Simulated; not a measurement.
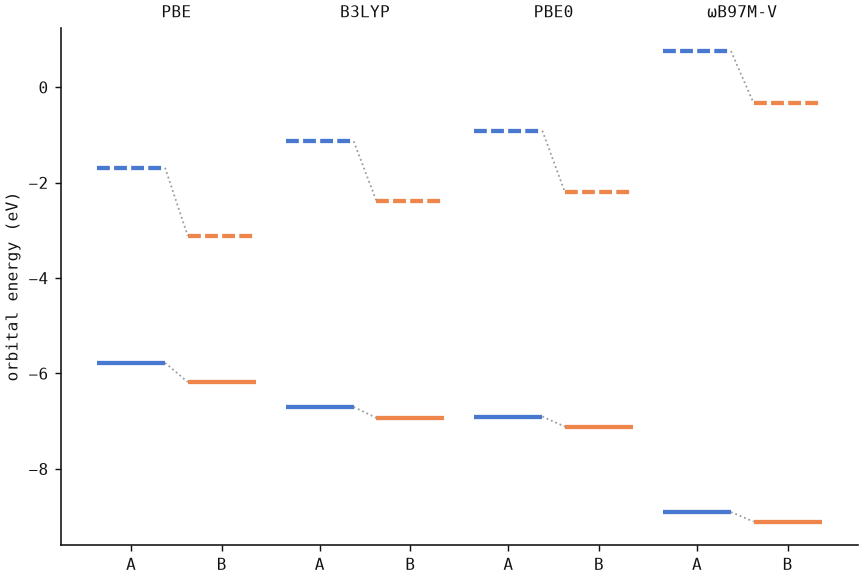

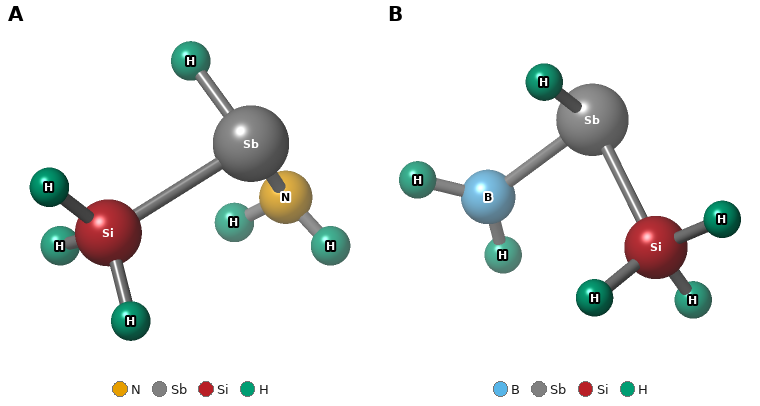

One change: A, SiSbNH₆ (SMILES [NH2][SbH][SiH3]), becomes B, BSiSbH₆ (SMILES [BH2][SbH][SiH3]). NH₂ on Sb is replaced by BH₂. HOMO (solid) and LUMO (dashed) computed in def2-TZVPP at PBE0-D4/def2-TZVP geometries, both minima by their frequencies, gas phase. Empty levels above zero depend strongly on the basis.

**What does the change do to HOMO and LUMO?**

PBE: the HOMO falls by 0.40 eV, the LUMO falls by 1.43 eV, and the separation goes from 4.09 to 3.06 eV. B3LYP: the HOMO falls by 0.23 eV, the LUMO falls by 1.24 eV, and the separation goes from 5.57 to 4.55 eV. PBE0: the HOMO falls by 0.21 eV, the LUMO falls by 1.29 eV, and the separation goes from 5.99 to 4.91 eV. ωB97M-V: the HOMO falls by 0.20 eV, the LUMO falls by 1.09 eV, and the separation goes from 9.66 to 8.77 eV.

**Do the functionals agree on the effect?**

They agree on the direction for both levels; the HOMO shift lies between −0.40 and −0.20 eV and the LUMO shift between −1.43 and −1.09 eV, while the separations themselves differ by up to 5.7 eV between functionals.

Known limits of this run: core potentials past krypton; spin-orbit coupling is left out, and with Sb it can shift these values.
